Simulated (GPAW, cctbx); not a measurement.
# How the cutoff changes the density of ZnAg

ZnAg, cubic, space group Pm3̄m (No. 221), with a = 3.189 Å. Three structure factors of the conventional cell, by PBE in GPAW, with cutoffs from 250 eV to 750 eV on a 7 × 7 × 7 mesh. The cell and the atoms were relaxed with PBE first.

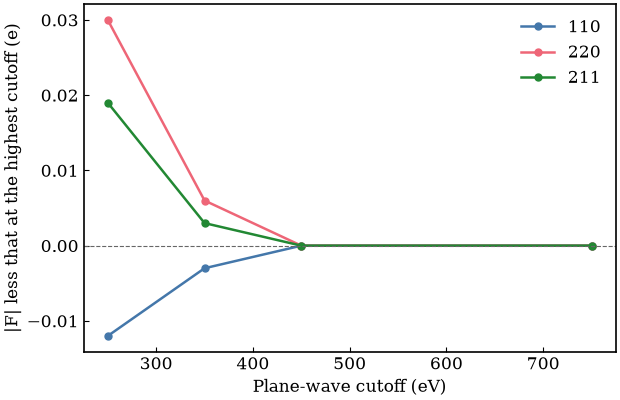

At 250 eV the worst of the three is off by 0.030 e from the last run. From 450 eV on, all three stay within 0.005 e of it. Bonding changes these structure factors by 0.25, 0.07 and 0.06 e.

Values given without a source come from calculations.

Run times and hardware (ZnAg), on shared hosts:

| program | run | level | atoms | k-mesh | cutoff | hardware | runs | wall time |
| --- | --- | --- | --- | --- | --- | --- | --- | --- |
| GPAW | SCF and density | PBE | 2 | 7×7×7 | 450 eV | 4 MPI ranks of Arm Neoverse N1 | 1 | 8.2 s |
| cctbx | structure factors | – | – | – | – | 1 thread of Arm Neoverse N1 | 4 | 0.42 to 0.57 s each |
| GPAW | SCF and density | PBE | 2 | 7×7×7 | 250 eV | 4 MPI ranks of Arm Neoverse N1 | 1 | 8 s |
| GPAW | SCF and density | PBE | 2 | 7×7×7 | 350 eV | 4 MPI ranks of Arm Neoverse N1 | 1 | 8.6 s |
| GPAW | SCF and density | PBE | 2 | 7×7×7 | 750 eV | 4 MPI ranks of Arm Neoverse N1 | 1 | 14 s |

Each time is that of one step. Some steps read the files of earlier runs, which need not all be listed here.
